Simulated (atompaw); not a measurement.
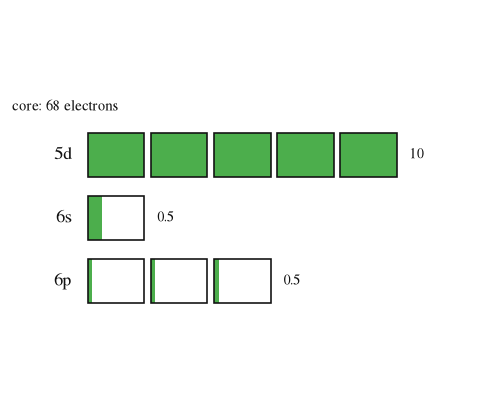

*The valence shells of the reference configuration: a box for each of the 2l + 1 orbitals, shaded by the share of the shell that is filled, with the electron count at the right.*

## Au: pseudopotential generation

System: gold (Au, Z = 79), core [Xe] 4f14, reference valence 5d10 6s0.5 6p0.5, valence charge 11.
Method: PAW (atompaw) potential, PBE, scalar-relativistic, made with atompaw 4.2.0.5.

Input file:
```
Au 79
GGA-PBE scalarrelativistic loggrid 2001 logderivrange -3 5 201
6 6 5 4 0 0
6 0 0.5
6 1 0.5
0 0 0
c
c
c
c
c
v
c
c
c
c
v
c
c
v
c
2
3.00 2.35 2.75 2.15
y
3.3
n
y
0.4
n
y
1.45
n
bloechl sinc
bessel
```

The lines that ask for output files, and the closing END, are left off the end of the input.

Command:
```bash
atompaw < Au.input > Au.log
```

The program's output:
```
 Completed calculations for Au (AE)

 Exchange-correlation type: GGA, Perdew-Burke-Ernzerhof

 Radial integration grid is logarithmic
 r0 =   8.6915222E-05 h =   6.8663025E-03   n =      2001 rmax =   8.0000000E+01

 Scalar relativistic calculation

 AEatom converged in  39 iterations
   nz     =  79.00
   delta  =       1.008619948494E-14

 All Electron Orbital energies:
  n  l      occupancy      energy
  1  0      2.0000000E+00 -5.9379380E+03
  2  0      2.0000000E+00 -1.0477290E+03
  3  0      2.0000000E+00 -2.4735465E+02
  4  0      2.0000000E+00 -5.3755148E+01
  5  0      2.0000000E+00 -8.0513442E+00
  6  0      5.0000000E-01 -4.8712100E-01
  2  1      6.0000000E+00 -9.0561968E+02
  3  1      6.0000000E+00 -2.0614437E+02
  4  1      6.0000000E+00 -4.0245329E+01
  5  1      6.0000000E+00 -4.4814184E+00
  6  1      5.0000000E-01 -1.0070581E-01
  3  2      1.0000000E+01 -1.6217124E+02
  4  2      1.0000000E+01 -2.4038088E+01
  5  2      1.0000000E+01 -5.8971822E-01
  4  3      1.4000000E+01 -6.0474535E+00

 Total energy
   Total                    :   -38023.55464718659641

 ---
 Completed calculations for Au (SC)

 Exchange-correlation type: GGA, Perdew-Burke-Ernzerhof

 Radial integration grid is logarithmic
 r0 =   8.6915222E-05 h =   6.8663025E-03   n =      2001 rmax =   8.0000000E+01

 Scalar relativistic calculation

 SCatom converged in   4 iterations
   nz     =  79.00
   delta  =       1.257811483482E-14

 Valence Electron Orbital energies:
  n  l      occupancy      energy
   6  0      5.0000000E-01 -4.8712100E-01
   6  1      5.0000000E-01 -1.0070581E-01
   5  2      1.0000000E+01 -5.8971822E-01

 Total energy
   Total                    :   -38023.55464718001895
   Valence                  :     -774.70251759154576

 PAW parameters:
       lmax =            2
         rc =    3.0038841556484557
        irc =         1523
   rc_shape =    2.3621629898802050
    rc_vloc =    2.7662927162421749
    rc_core =    2.1604409662260693
   Vloc: truncated form - Vps(r)=A.sin(qr)/r for r<rc
   Projector type: Bloechl + Gram-Schmidt ortho.
   Sinc^2 compensation charge shape zeroed at   2.3622E+00

 Number of basis functions     6
 No.   n  nodes  l      Energy         Cp coeff         Occ
  1    6    5    0   -0.4871210E+00 -0.1505098E+01  0.5000000E+00
  2  999    6    0    0.3300000E+01 -0.5255141E+01  0.0000000E+00
  3    6    4    1   -0.1007058E+00 -0.2438690E+01  0.5000000E+00
  4  999    5    1    0.4000000E+00  0.9086734E+01  0.0000000E+00
  5    5    2    2   -0.5897182E+00  0.8654612E+01  0.1000000E+02
  6  999    3    2    0.1450000E+01  0.1079160E+02  0.0000000E+00

 Eigenvalues of overlap operator (in the basis of projectors):
    1       -1.43277937E-02
    2        2.19214407E-01
    3        1.08268325E+00
    4        1.30791539E+00
    5        5.07799487E+00
    6        6.28924845E+00

The overlap operator has at least one negative eigenvalue!
It might be not positive definite...
Program is stopping.
This probably means that your projectors are too similar
or that your PAW basis is incomplete.
Advice: try to change your input parameters (f.i. : reference energies).
```

Outcome:

| quantity | value |
| --- | --- |
| outcome | ended with an error |
| hardware | 1 CPU thread, shared host |
| wall time | 19 s |

Diagnosis:

The generator stopped with the message “atompaw: The overlap operator has at least one negative eigenvalue!”. In words: the overlap operator built from these waves and projectors is not positive definite.
